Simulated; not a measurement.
## W2CO2 MXene monolayer in a perpendicular field

Wanted: the out-of-plane response of the W2CO2 MXene monolayer. A positive field points along +c.

Program: an electronic-structure code. Level of theory: plane-wave DFT, PBE-D3(BJ), built-in PAW, in the first sound run; inputs show where later runs differ. Results are calculated unless marked as measured.

### Step 1. Starting point

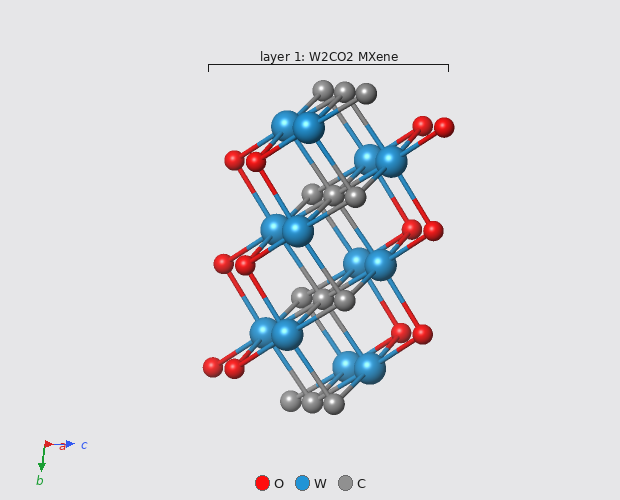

The cell as given, from the side, with the c axis across the page (oxygen red, tungsten blue, carbon grey). 2×3×1 cells are drawn. Some periodic images of atoms are drawn too.

The cell holds 5 atoms: 2 O, 2 W and 1 C. Its edges and angles: a = 3.125 Å, b = 3.125 Å, c = 22.684 Å, α = 90.0°, β = 90.0°, γ = 120.0°. Vacuum lies along c.

### Step 2. Relaxing the slab

The starting cell is a guess, so the in-plane lattice and the atoms are relaxed first, with the slab cut off from its images along the normal. The program lengthens the vector along the normal by itself, so c and the volume that it reports differ from the typed ones.

Input file input.yaml:

```yaml
crystal:
  lattice:
    - [3.125408, 0.0, 0.0]
    - [-1.562704, 2.7066827252, 0.0]
    - [0.0, 0.0, 22.6843915819]
  atoms:
    - { symbol: O, position: [0.3333333333, 0.6666666667, 0.3967485735] }
    - { symbol: W, position: [0.6666666667, 0.3333333333, 0.4456365085] }
    - { symbol: C, position: [0.0, 0.0, 0.5] }
    - { symbol: W, position: [0.3333333333, 0.6666666667, 0.5543634915] }
    - { symbol: O, position: [0.6666666667, 0.3333333333, 0.6032514265] }
  periodic: [true, true, false]
kpoints:
  mp_grid: { grid: [12, 12, 1] }
hamiltonian:
  xc: pbe
  dispersion: d3bj
scf:
  occupations: { method: fermi_dirac, width: 0.05 }
  convergence: { dr2_threshold: 1.0e-09 }
relax:
  f_tol: 0.004
  max_steps: 90
  cell: {}
output:
  write_potential: true
  write_density: true
  volumetric_format: npy
```

On the command line:

```console
$ dft run input.yaml --threads 4 --pin off --max-ram 6144MiB --backend cpu --events-out ev --progress --plain --runs-dir out
```

Numbers of over 12 decimals in the logs are rounded to 6 here.

What it wrote:

```text
Warning: crystal.periodic: the lattice vector that does not repeat stood 0.000° off the slab's normal, 22.684 Å along it as the deck builds it. The run solves the slab on a vector along the normal, 33.169 Å long, with every atom where it was (on the deck's vector they left 18.00 Å outside them, and the widest stretch free of ions among them is 1.23 Å). A fractional position that the run reports is one of the run's ce [...]
Warning: relax.cell: scf.convergence.dr2_threshold = 1e-9 eV is looser than the 2.31877222816e-10 eV advised for a relaxation that steers and ends on the stress (1e-10 eV for each atom of the cell: 5, times the square of relax.cell.stress_2d_tol = 0.05 N/m over 14.7 Å (the atoms' height at the walk's start and 5 Å past either face), 3.405e-2 GPa, over a crystal's default 0.05). What an SCF threshold leaves in a stress goes as its square root, and in the free energy as the threshold itself, and one threshold admits the most on a small cell: [figures from the program's tests cut] Set scf.convergence.dr2_threshold to 2.31877222816e-10 eV or tighter. [rest of the remark cut]
crystal.periodic: the lattice vector that does not repeat stood 0.000° off the slab's normal, 22.684 Å along it as the deck builds it. The run solves the slab on a vector along the normal, 33.169 Å long, with every atom where it was (on the deck's vector they left 18.00 Å outside them, and the widest stretch free of ions among them is 1.23 Å). A fractional position that the run reports is one of the run's cell, which [...]
Engine: dft, aarch64-unknown-linux-gnu
Pseudopotentials: kind: paw
Pseudopotential: O, paw, valence charge 6, recommended cutoff 420 eV (normal), O.paw
Pseudopotential: W, paw, valence charge 14, recommended cutoff 420 eV (normal), W.paw
Pseudopotential: C, paw, valence charge 4, recommended cutoff 420 eV (normal), C.paw
Functional definition: PBE
  parameter kappa = 0.804
  parameter beta = 0.066725
  exchange = pbe_x(kappa = kappa, mu = beta*pi^2/3)
  correlation = pbe_c(beta = beta)
Crystal: 5 atoms, lattice volume = 280.591 Å³
Basis set: ecut = 420 eV, 5427 PW (Γ), exchange–correlation on 48×48×450 points (8 copies of the dense FFT grid, shifted against one another)
Bands: 27, of which v1, the nominal top of the filled ones, is band 22 counted from 1 (21 counted from 0)
Symmetry: 12 space group operations
Space group: P-3m1 (ITA 164), of the structure as read, at distance tolerance 6.5e-5 Å
k-points: 19 of 144
Non-local potential: O, projectors of the file, l = 0: 2, l = 1: 2, l = 2: 1
Non-local potential: W, projectors of the file, l = 0: 3, l = 1: 2, l = 2: 2, l = 3: 1
Non-local potential: C, projectors of the file, l = 0: 2, l = 1: 2, l = 2: 1
PAW form: soft (Blöchl's): semilocal exchange-correlation on the pseudo side does not see the compensation charge
PAW one-centre angular grid: O, 110 points (default); XC on 64 Gauss nodes
PAW one-centre angular grid: W, 590 points (default); XC on 64 Gauss nodes
PAW one-centre angular grid: C, 110 points (default); XC on 64 Gauss nodes
Initial density: superposition of atomic densities (neutral atoms: chi_scale 0, normalization atom), corrected by the library's trained network
Initial wavefunctions: pseudopotential atomic-orbital guess
Functional: x = pbe(κ = 0.804, μ = 0.219515), c = pbe(β = 0.066725)
SCF iter   1: F=—  HF=-22155.472478 eV  |F-HF|=—  |Δ(HF+E_count)|=         —  Δρ=4.62e-3  dr2=8.42e-2  ethr=1.77e-3  ⟨swp⟩=13.8  Hψ=4049  notcnv=0
preconditioner: auto → LDOS  [metal: Δε(μ)=0.027 eV  Ē_g=9.011 eV  σ=0.050 eV  W_gap=0.14  n_scr=20 (ndim 8)  ℏωp=11.7 eV  f_vac=0.775  D(μ)=3.68/eV (n_scr^D=16)  β→1.0]
SCF iter   2: F=—  HF=-22155.463781 eV  |F-HF|=—  |Δ(HF+E_count)|=   8.70e-3  Δρ=2.66e-3  dr2=1.60e-2  ethr=1.91e-4  ⟨swp⟩=3.6  Hψ=1484  notcnv=0
SCF iter   3: F=—  HF=-22155.461192 eV  |F-HF|=—  |Δ(HF+E_count)|=   2.59e-3  Δρ=9.23e-4  dr2=1.86e-3  ethr=3.63e-5  ⟨swp⟩=3.7  Hψ=1299  notcnv=0
SCF iter   4: F=—  HF=-22155.460918 eV  |F-HF|=—  |Δ(HF+E_count)|=   2.73e-4  Δρ=1.35e-4  dr2=6.76e-5  ethr=4.22e-6  ⟨swp⟩=3.4  Hψ=1147  notcnv=0
SCF iter   5: F=—  HF=-22155.460934 eV  |F-HF|=—  |Δ(HF+E_count)|=   1.54e-5  Δρ=3.89e-5  dr2=3.41e-6  ethr=1.54e-7  ⟨swp⟩=3.1  Hψ=1173  notcnv=0
SCF iter   6: F=—  HF=-22155.460758 eV  |F-HF|=—  |Δ(HF+E_count)|=   1.76e-4  Δρ=1.08e-5  dr2=2.35e-7  ethr=7.75e-9  ⟨swp⟩=3.4  Hψ=1228  notcnv=0
SCF iter   7: F=—  HF=-22155.460759 eV  |F-HF|=—  |Δ(HF+E_count)|=   7.13e-7  Δρ=2.84e-6  dr2=1.55e-8  ethr=5.34e-10  ⟨swp⟩=3.6  Hψ=1319  notcnv=0
SCF iter   8: F=-22155.460759 eV  HF=-22155.460759 eV  |F-HF|=3.71e-8  |Δ(HF+E_count)|=   3.60e-8  Δρ=5.85e-7  dr2=8.71e-10  ethr=2.27e-12  ⟨swp⟩=13.5  Hψ=6030  notcnv=0
SCF 1 converged in 8 iterations: F = -22155.460759 eV  dr2 = 8.71e-10
  greatest PAW one-centre occupation: 1.000 electrons in one spin orbital (limit 2), on the W atom at site 3 (counted from 0), in its partial waves of l = 0
relax step   1: F+E_penalty+E_count = -22155.46075895 eV  Δ(F+E_penalty+E_count) = +0.000e0 eV  max|allowed force component| = 2.527e0 eV/Å  Δτ_max = 0.0000 Å  P = -10.990 N/m  Ω = 280.591 Å³  fix = [c, alpha, beta]  reactions: c -0.000 N/m  (8 SCF iters, accepted)
Crystal: 5 atoms, lattice volume = 276.044 Å³
Basis set: ecut = 420 eV, 5379 PW (Γ), exchange–correlation on 48×48×450 points (8 copies of the dense FFT grid, shifted against one another)
Initial density: handed on by an earlier stage of this run
Initial wavefunctions: those handed on with the density
iter 1 solved again at ethr=1.10e-3 eV; its pass at ethr=3.10e-3 eV (dr2=4.84e-1 eV) is discarded
SCF iter   1: F=—  HF=-22155.833233 eV  |F-HF|=—  |Δ(HF+E_count)|=         —  Δρ=1.69e-2  dr2=4.94e-1  ethr=1.10e-3  ⟨swp⟩=1.8  Hψ=5325  notcnv=0
preconditioner: auto → LDOS  [insulator: Δε(μ)=0.157 eV  Ē_g=9.756 eV  σ=0.050 eV  W_gap=0.55  n_scr=20 (ndim 8)  ℏωp=11.8 eV  f_vac=0.790  D(μ)=1.40/eV (n_scr^D=10)  ε∞_Penn≈2.5  β→1.0]
SCF iter   2: F=—  HF=-22155.810810 eV  |F-HF|=—  |Δ(HF+E_count)|=   2.24e-2  Δρ=9.30e-3  dr2=2.56e-1  ethr=1.10e-3  ⟨swp⟩=4.2  Hψ=1237  notcnv=0
SCF iter   3: F=—  HF=-22155.743472 eV  |F-HF|=—  |Δ(HF+E_count)|=   6.73e-2  Δρ=1.83e-3  dr2=7.30e-3  ethr=5.83e-4  ⟨swp⟩=3.8  Hψ=1378  notcnv=0
SCF iter   4: F=—  HF=-22155.742254 eV  |F-HF|=—  |Δ(HF+E_count)|=   1.22e-3  Δρ=2.76e-4  dr2=1.46e-4  ethr=1.66e-5  ⟨swp⟩=3.6  Hψ=1385  notcnv=0
SCF iter   5: F=—  HF=-22155.742296 eV  |F-HF|=—  |Δ(HF+E_count)|=   4.20e-5  Δρ=6.31e-5  dr2=4.96e-6  ethr=3.31e-7  ⟨swp⟩=4.1  Hψ=1326  notcnv=0
[...]
SCF iter   2: F=—  HF=-22155.916182 eV  |F-HF|=—  |Δ(HF+E_count)|=   1.56e-2  Δρ=3.61e-3  dr2=4.77e-2  ethr=3.76e-4  ⟨swp⟩=3.8  Hψ=1195  notcnv=0
SCF iter   3: F=—  HF=-22155.901651 eV  |F-HF|=—  |Δ(HF+E_count)|=   1.45e-2  Δρ=6.81e-4  dr2=2.39e-3  ethr=1.08e-4  ⟨swp⟩=3.3  Hψ=1227  notcnv=0
SCF iter   4: F=—  HF=-22155.901414 eV  |F-HF|=—  |Δ(HF+E_count)|=   2.37e-4  Δρ=1.82e-4  dr2=3.98e-5  ethr=5.43e-6  ⟨swp⟩=3.7  Hψ=1285  notcnv=0
SCF iter   5: F=—  HF=-22155.901442 eV  |F-HF|=—  |Δ(HF+E_count)|=   2.82e-5  Δρ=3.30e-5  dr2=1.19e-6  ethr=9.04e-8  ⟨swp⟩=3.7  Hψ=1244  notcnv=0
SCF iter   6: F=—  HF=-22155.901270 eV  |F-HF|=—  |Δ(HF+E_count)|=   1.72e-4  Δρ=1.43e-5  dr2=4.82e-7  ethr=2.71e-9  ⟨swp⟩=4.1  Hψ=1388  notcnv=0
SCF iter   7: F=—  HF=-22155.901270 eV  |F-HF|=—  |Δ(HF+E_count)|=   9.65e-8  Δρ=2.24e-6  dr2=6.80e-9  ethr=1.10e-9  ⟨swp⟩=3.3  Hψ=995  notcnv=0
SCF iter   8: F=-22155.901270 eV  HF=-22155.901270 eV  |F-HF|=6.28e-9  |Δ(HF+E_count)|=   5.39e-8  Δρ=5.95e-7  dr2=8.06e-10  ethr=2.27e-12  ⟨swp⟩=17.3  Hψ=5913  notcnv=0
SCF 3 converged in 8 iterations: F = -22155.901270 eV  dr2 = 8.06e-10
relax step   3: F+E_penalty+E_count = -22155.90127041 eV  Δ(F+E_penalty+E_count) = -1.591e-1 eV  max|allowed force component| = 1.173e0 eV/Å  Δτ_max = 0.1503 Å  P = +0.220 N/m  Ω = 271.723 Å³  energy of the carried Pulay correction = +6.618e-3 eV  fix = [c, alpha, beta]  reactions: c +0.000 N/m  (8 SCF iters, accepted)
[...]
relax step   4: F+E_penalty+E_count = -22155.95918779 eV  Δ(F+E_penalty+E_count) = -5.792e-2 eV  max|allowed force component| = 3.461e-1 eV/Å  Δτ_max = 0.0495 Å  P = +0.098 N/m  Ω = 274.729 Å³  energy of the carried Pulay correction = +4.351e-3 eV  fix = [c, alpha, beta]  reactions: c +0.000 N/m  (8 SCF iters, accepted)
[...]
relax step   5: F+E_penalty+E_count = -22155.96299093 eV  Δ(F+E_penalty+E_count) = -3.803e-3 eV  max|allowed force component| = 3.421e-2 eV/Å  Δτ_max = 0.0168 Å  P = -0.163 N/m  Ω = 275.749 Å³  energy of the carried Pulay correction = +3.587e-3 eV  fix = [c, alpha, beta]  reactions: c -0.000 N/m  (7 SCF iters, accepted)
[...]
relax step   6: F+E_penalty+E_count = -22155.96329047 eV  Δ(F+E_penalty+E_count) = -2.995e-4 eV  max|allowed force component| = 1.924e-3 eV/Å  Δτ_max = 0.0023 Å  P = -0.005 N/m  Ω = 275.474 Å³  energy of the carried Pulay correction = +3.793e-3 eV  fix = [c, alpha, beta]  reactions: c -0.000 N/m  (6 SCF iters, accepted)
[...]
relax step   7: F+E_penalty+E_count = -22155.95980686 eV  Δ(F+E_penalty+E_count) = +3.484e-3 eV  max|allowed force component| = 1.619e-3 eV/Å  Δτ_max = 0.0000 Å  P = -0.082 N/m  Ω = 275.474 Å³  fix = [c, alpha, beta]  reactions: c -0.000 N/m  stress off target by 8.23e-2 N/m on what of the cell is left free  SCF on the basis re-selected at this cell (its energy is not comparable with the rows above)  (5 SCF iters)
[...]
relax step   8: F+E_penalty+E_count = -22155.95989073 eV  Δ(F+E_penalty+E_count) = -8.387e-5 eV  max|allowed force component| = 9.685e-5 eV/Å  Δτ_max = 0.0003 Å  P = -0.001 N/m  Ω = 275.372 Å³  energy of the carried Pulay correction = +7.637e-5 eV  fix = [c, alpha, beta]  reactions: c -0.000 N/m  (5 SCF iters, accepted)
iter 1 solved again at ethr=2.56e-7 eV; its pass at ethr=3.10e-3 eV (dr2=1.13e-4 eV) is discarded
SCF iter   1: F=—  HF=-22155.959789 eV  |F-HF|=—  |Δ(HF+E_count)|=         —  Δρ=2.30e-6  dr2=7.05e-9  ethr=2.56e-7  ⟨swp⟩=7.3  Hψ=7109  notcnv=0
eigensolver tolerance schedule: the retry pair's looser diagonalisation over-reported the residual by 15977.35 of it (diagonalisation noise at an unbounded share of the residual, at the tolerance the schedule requests for it); recorded, not acted on — ethr = c·dr2/N_el stays at c = 1.0e-1
SCF iter   2: F=—  HF=-22155.959812 eV  |F-HF|=—  |Δ(HF+E_count)|=   2.26e-5  Δρ=3.64e-6  dr2=2.97e-8  ethr=1.60e-11  ⟨swp⟩=8.4  Hψ=2774  notcnv=0
SCF iter   3: F=—  HF=-22155.959812 eV  |F-HF|=—  |Δ(HF+E_count)|=   4.00e-9  Δρ=9.03e-7  dr2=1.31e-9  ethr=1.60e-11  ⟨swp⟩=3.4  Hψ=1011  notcnv=0
SCF iter   4: F=-22155.959812 eV  HF=-22155.959812 eV  |F-HF|=3.78e-10  |Δ(HF+E_count)|=  1.78e-10  Δρ=3.67e-7  dr2=4.23e-10  ethr=2.27e-12  ⟨swp⟩=20.7  Hψ=5689  notcnv=0
SCF 9 converged in 4 iterations: F = -22155.959812 eV  dr2 = 4.23e-10
relax step   9: F+E_penalty+E_count = -22155.95981188 eV  Δ(F+E_penalty+E_count) = +7.885e-5 eV  max|allowed force component| = 9.610e-5 eV/Å  Δτ_max = 0.0000 Å  P = -0.001 N/m  Ω = 275.372 Å³  fix = [c, alpha, beta]  reactions: c -0.000 N/m  stress off target by 1.42e-3 N/m on what of the cell is left free  SCF on the basis re-selected at this cell (its energy is not comparable with the rows above)  (4 SCF iters)
basis re-selected at this cell: Δ(F+E_penalty+E_count) = +7.885e-5 eV, ΔP = -0.001 N/m vs the last step (what re-selecting the basis moved, of the pressure what is left beyond the Pulay correction that the steps carried, after the strain that the cell walked since its last selection, with what the two solves' SCF thresholds leave and, on support functions, any second-order correction that the steps lacked; it is no m [...]
SCF converged after 4 iterations
Free energy (F): -22155.959812 eV
Harris-Foulkes:  -22155.959812 eV  (|F-HF|=3.78e-10)
Internal energy: -22155.948830 eV  (E = F + TS)
E sigma→0 (E₀):  -22155.954321 eV
Entropy (-TS):   -0.010982 eV (-2.196 meV/atom)
Fermi energy:    -5.796362 eV
--- Per-component energies (eV) ---
  E_band       = -1255.175121
  E_kinetic    = 1343.525481
  E_local      = -139608.293126  (includes V_loc(G=0)·N_el)
  E_nonlocal   = 121.917936
  E_hartree    = 68970.503354
  E_xc         = -730.509075
  E_vxc        = -726.715343  (∫ρ·V_xc dr)
  E_paw        = -17539.071249  (= ΣΔE_a)
  E_vpaw       = -326.623396  (= ΣTr[D̂ρ^β])
  E_aug_tail   = 0.004703  (compensation charges beyond the density's cutoff)
  E_ewald      = 65287.142326
  E_disp       = -1.169180  (pairwise vdW)
  E_smearing   = -0.010982  (= −TS)
  E_closure    = -0.000000  (closes the sum)
  Σ components = -22155.959812   (vs F -22155.959812, Δ=0.00e0)
--- Forces (eV/Å), atoms counted from 1 ---
  atom   1  O      0.00000000     0.00000000     0.00002774
  atom   2  W     -0.00000000    -0.00000000     0.00009610
  atom   3  C      0.00000000     0.00000000     0.00000000
  atom   4  W      0.00000000     0.00000000    -0.00009610
  atom   5  O     -0.00000000    -0.00000000    -0.00002774
  max |Σ_I F_I| component: 1.85e-17 eV/Å
--- 2D stress c σ (N/m, compression-positive) ---
       -0.001422       0.000000      -0.000000
        0.000000      -0.001422       0.000000
       -0.000000       0.000000      -0.000000
  P = ½ c Tr σ = -0.0014 N/m
--- Band table (eV; the first three rows and the last of 19) ---
  k-point 0: bands = [... 18 lower, -8.7121, -8.7121, -8.4497, -8.4497, -6.6834, -5.1779, -5.1779, -4.4085, ... 1 higher]
  k-point 1: bands = [... 18 lower, -9.3628, -8.7024, -8.0673, -7.7884, -6.5812, -5.0798, -5.0626, -4.2571, ... 1 higher]
  k-point 2: bands = [... 18 lower, -9.9266, -8.8103, -8.1280, -7.1492, -6.1494, -4.9120, -4.6739, -3.9343, ... 1 higher]
  k-point 18: bands = [... 18 lower, -10.4631, -10.4631, -6.5584, -6.4596, -6.4596, -4.0027, -4.0027, -3.3122, ... 1 higher]
  the weakly bound empty levels are not read free of the cell's end (no_gap_told)
--- Relaxed structure (7 steps of the walk, 7 accepted, 2 SCFs on fresh bases) ---
  F+E_penalty+E_count = -22155.95981188 eV   max|allowed force component| = 9.610e-5 eV/Å   (the final SCF, on the basis selected at the relaxed cell)
  cell:  # Å, volume = 275.3722 Å³
    - [3.096207, 0.0, 0]
    - [-1.548103, 2.681394, 0]
    - [0, 0, 33.168783]
  atoms:
    - { symbol: O, position: [0.333333, 0.666667, 0.274286] }
    - { symbol: W, position: [0.666667, 0.333333, 0.308632] }
    - { symbol: C, position: [0, 0, 0.341954] }
    - { symbol: W, position: [0.333333, 0.666667, 0.375276] }
    - { symbol: O, position: [0.666667, 0.333333, 0.409621] }
```

Run time: 28 s. Hardware: 4 threads of Arm Neoverse V1, shared host; peak memory 0.67 GiB; 1.8 min of CPU time.

The steps of the relaxation:

```tsv
step	energy less that of the first step (eV)	largest force component (eV/Å)	volume (Å³)
1	0.0000	2.5269	280.59
2	-0.2814	2.4857	276.04
3	-0.4405	1.1728	271.72
4	-0.4984	0.3461	274.73
5	-0.5022	0.0342	275.75
6	-0.5025	0.0019	275.47
7*	-0.4990	0.0016	275.47
8	-0.4991	0.0001	275.37
9*	-0.4991	0.0001	275.37
```

Relaxation steps marked * repeat the geometry before them on a plane-wave basis chosen anew for their cell, so energy and pressure can jump there.

Forces are held to the 12 operations that the run works with; a distortion that breaks them can't arise in this run.

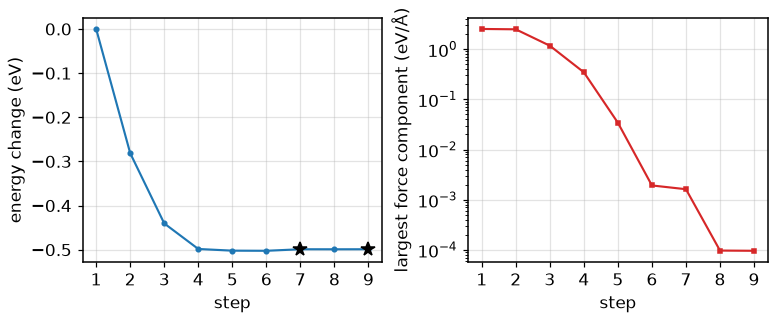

Energy and largest force along the relaxation. Stars mark steps on a basis chosen anew.

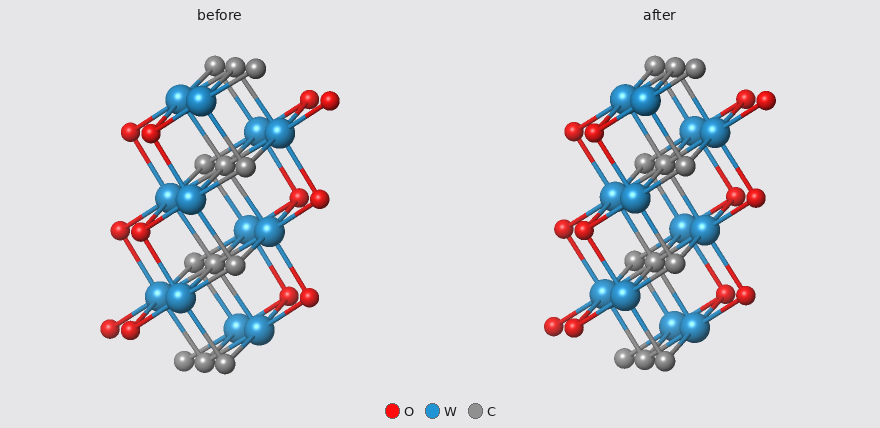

Before and after, at one scale.

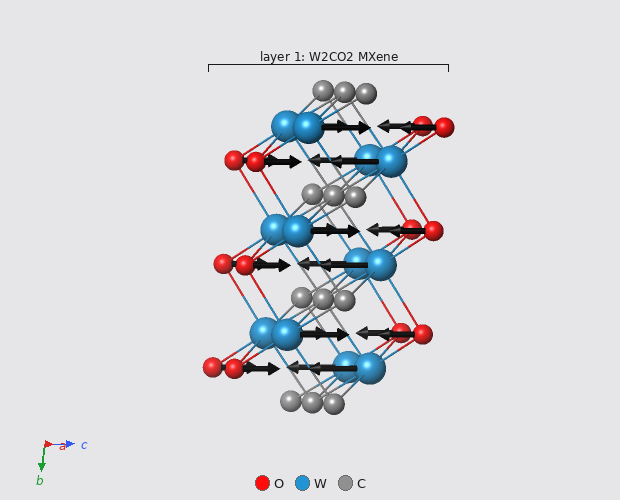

Displacements in the relaxation, exaggerated, measured against the changing cell; the longest in the cell stands for 0.13 Å. 2×3×1 cells are drawn. Some periodic images of atoms are drawn too.

```tsv
cell as run	before	after	change
a (Å)	3.125	3.096	-0.9 %
b (Å)	3.125	3.096	-0.9 %
```

The atoms that moved most (Å, along periodic axes as changes of fractional coordinates times the final cell, across vacuum about the mean position):

```tsv
atom	dx	dy	dz	length
W2	0.000	0.000	0.128	0.128
W4	0.000	0.000	-0.128	0.128
O5	0.000	0.000	-0.098	0.098
O1	0.000	0.000	0.098	0.098
```

Final coordinates:

```xyz
5
Lattice="3.0962 0.0000 0.0000 -1.5481 2.6814 0.0000 0.0000 0.0000 33.1688" Properties=species:S:1:pos:R:3
O     0.0000    1.7876    9.0977
W     1.5481    0.8938   10.2370
C     0.0000    0.0000   11.3422
W     0.0000    1.7876   12.4474
O     1.5481    0.8938   13.5866
```

Numbers from this step:

- energy at zero smearing: -22155.9543 eV

The lattice constant a goes from 3.125 to 3.096 Å.

(Part 1 of 3 ends here.)

[Logs are printed without paths, hosts, clocks, repeated set-up lines and the standing remarks that a program may print on its own settings, such as how far it seeks lower states.]

[Hosts, paths, dates, database ids (printed as entryN), source tags and the programs' standing remarks are cut or masked in the printed files.]

[Maps of the electrostatic potential energy from the program leave out the sawtooth potential of an applied field or a dipole correction, so their vacuum need not be flat; planar profiles and work functions include it.]
